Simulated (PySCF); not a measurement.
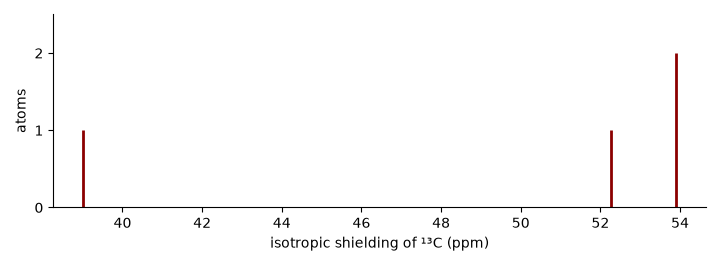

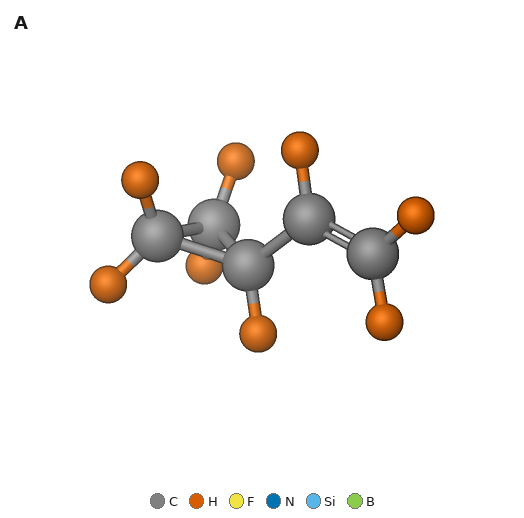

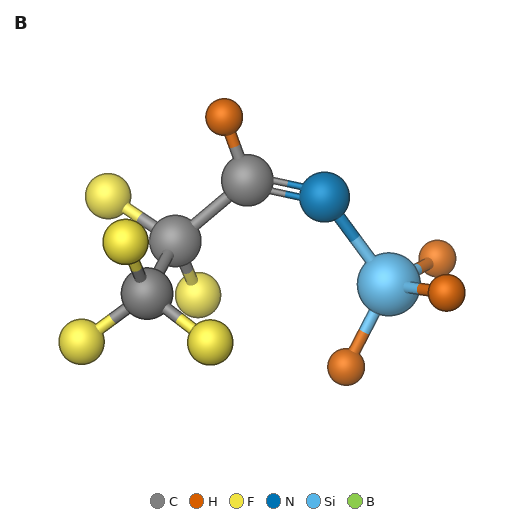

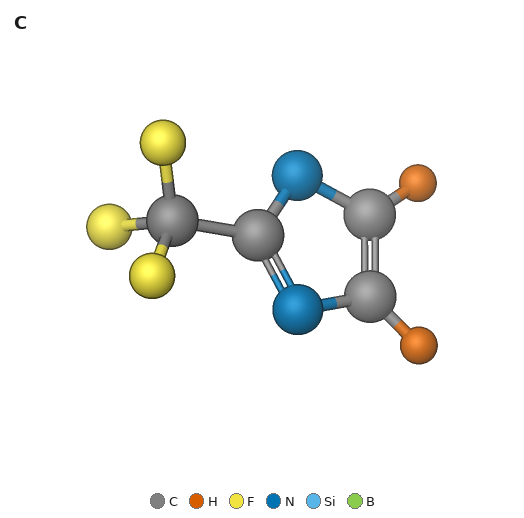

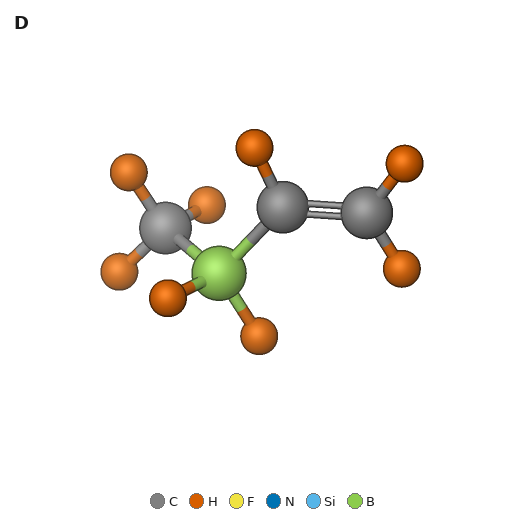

The sticks are computed shieldings of one of the molecules, for one fixed geometry (PBE0-D3(BJ)/def2-SVP) with near-equal lines merged to their mean. Low shielding means a high chemical shift. Method: GIAO PBE0/pcSseg-1 NMR shielding, non-relativistic, IEF-PCM dichloromethane (PySCF 2.14.0).

Question: Which molecule gives this pattern?

Answer: C, `FC(F)(F)c1ncc[n-]1`. Its 4 C atoms give lines at 39.0, 52.3, 53.9 (2 atoms) ppm.

Time and hardware: 4 timed runs behind this (PBE0/pcSseg-1 NMR shielding; inputs of 11 to 14 atoms) needed 22 to 74 s of wall time each, on one thread (processor not recorded).
